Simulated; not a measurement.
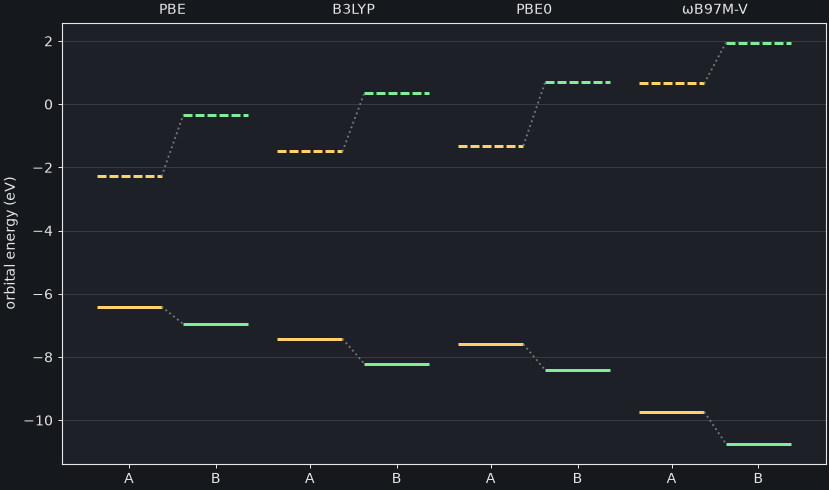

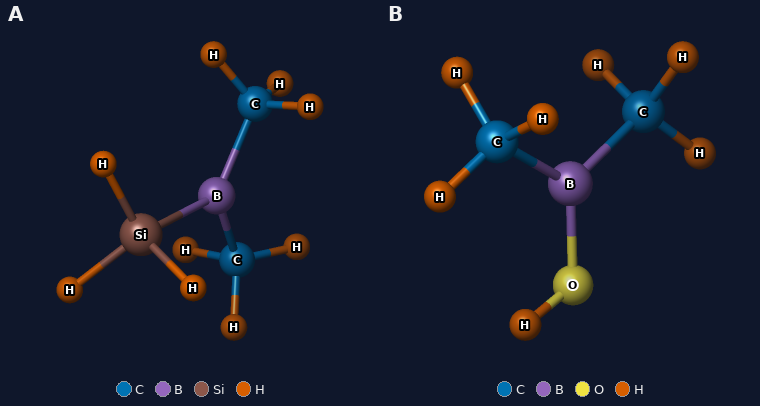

One change: A, C₂H₉BSi (SMILES CB(C)[SiH3]), becomes B, C₂H₇BO (SMILES CB(C)O). SiH₃ on B is replaced by OH. HOMO (solid) and LUMO (dashed) computed in def2-TZVPP at PBE0-D4/def2-TZVP geometries, both minima by their frequencies, gas phase. Empty levels above zero depend strongly on the basis.

Question: What does the change do to HOMO and LUMO?

Answer: PBE: the HOMO falls by 0.56 eV, the LUMO rises by 1.95 eV, and the separation goes from 4.12 to 6.63 eV. B3LYP: the HOMO falls by 0.79 eV, the LUMO rises by 1.83 eV, and the separation goes from 5.93 to 8.55 eV. PBE0: the HOMO falls by 0.82 eV, the LUMO rises by 2.00 eV, and the separation goes from 6.28 to 9.10 eV. ωB97M-V: the HOMO falls by 1.01 eV, the LUMO rises by 1.29 eV, and the separation goes from 10.39 to 12.69 eV.

Question: Do the functionals agree on the effect?

Answer: They agree on the direction for both levels; the HOMO shift lies between −1.01 and −0.56 eV and the LUMO shift between 1.29 and 2.00 eV, while the separations themselves differ by up to 6.3 eV between functionals.
